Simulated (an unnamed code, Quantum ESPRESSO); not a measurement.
# SiC, zinc blende or diamond type, strained in the (001) plane: the gap on the mesh at a withheld member of a series

**Set-up.** Quantum ESPRESSO 7.5, PBE, GBRV ultrasoft. The cubic cell is relaxed first; each member is held at its strain in the plane while the axis along [001] relaxes. pwcond (ikind = 0) gives the complex bands along [001] at three points across. Fixed occupations. The series steps biaxial strain in the plane.

```tsv
biaxial strain in the plane	gap on the mesh (eV)
-4 %	0.965
-3 %	1.078
-1 %	1.282
0 %	1.381
1 %	1.222
2 %	1.070
3 %	0.927
4 %	0.790
```

**Question.** What is the gap on the mesh at −2 %?

By hand: The rows at -3 % and -1 % give a slope of (1.282 − (1.078))/(−1 − (−3)) = 0.102, so a straight line gives 1.180 eV. A parabola through these and the row at -4 % gives 1.184 eV.

What the calculation gave: 1.181 eV. The line misses by −0.001 and the parabola by +0.003 eV. Both misses are under 5 % of the step from the nearer row.

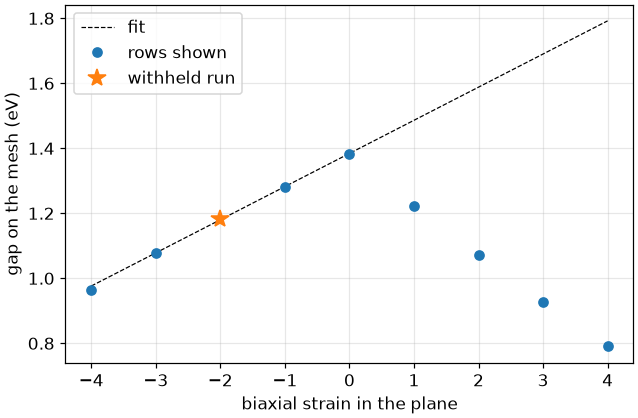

The rows shown, the fit and the withheld run.

Caveats: Atoms keep their symmetric sites, so polar or tilted distortions are left out; semilocal gaps and decay constants are too small; no spin-orbit coupling; three points across.

Wall times in the study that this comes from, which may hold more runs than are used here (PBE, SiC, 4 atoms), all on 4 MPI ranks of Intel Xeon at 2.70GHz, shared host:

| program | run | k-mesh | cutoff | runs | wall time |
| --- | --- | --- | --- | --- | --- |
| Quantum ESPRESSO's pw.x | cell relaxation | 8×8×6 | 50 Ry | 9 | 25 to 46 s each |
| Quantum ESPRESSO's pw.x | SCF | 8×8×6 | 40 Ry | 9 | 5.7 to 8.8 s each |
| Quantum ESPRESSO's pwcond.x | complex bands | – | – | 9 | 83 s to 2 min each |

Each time is that of one step. Some steps read the files of earlier runs, which need not all be listed here.

[Logs are printed without paths, hosts, clocks, repeated set-up lines and the standing remarks that a program may print on its own settings, such as how far it seeks lower states.]
